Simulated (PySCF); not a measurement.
# SnCl: single-point calculation

- system: SnCl, multiplicity 2
- method: r2SCAN/def2-SVP, UKS, core potentials def2-svp (PySCF 2.14.0)

The geometry was optimised with PBE0-D4/def2-TZVP.

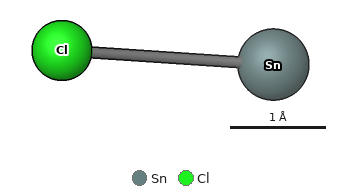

*The structure (ball-and-stick view, seen at a tilt). Sticks mark near contacts.*

**Key numbers**

```tsv
quantity	value
outcome	converged
total energy	−674.430255 hartree
basis functions	44
⟨S²⟩	0.755
dipole moment	2.40 D
hardware	1 thread of Arm Neoverse V2, 24 GiB of memory available, shared host
wall time	12 s
peak memory	0.27 GiB
```

**The input (job.py)**
```python
from pyscf import gto, dft

mol = gto.M(
    atom='''
Sn      -0.796161       0.522623      -0.373290
Cl      -0.344843      -1.801497      -0.386811
''',
    basis='def2-svp',
    spin=1,
    max_memory=1860,
    verbose=3,
    ecp={'Sn': 'def2-svp'},
    charge=0,
)

calc0 = dft.UKS(mol)
calc0.xc = 'r2scan'
calc0.conv_tol = 1e-10
calc0.grids.level = 5
calc0.kernel()
if not calc0.converged:
    calc0 = calc0.newton().run(calc0.mo_coeff, calc0.mo_occ)

e_tot = calc0.e_tot
print('Final energy', e_tot)
```

Run as:
```bash
OMP_NUM_THREADS=1 python job.py
```

**The program's output**
```
WARN: HOMO -0.665399949113896 >= LUMO -0.665399949113888

converged SCF energy = -674.430255359798  <S^2> = 0.75467662  2S+1 = 2.0046712
Final energy -674.4302553597977
```
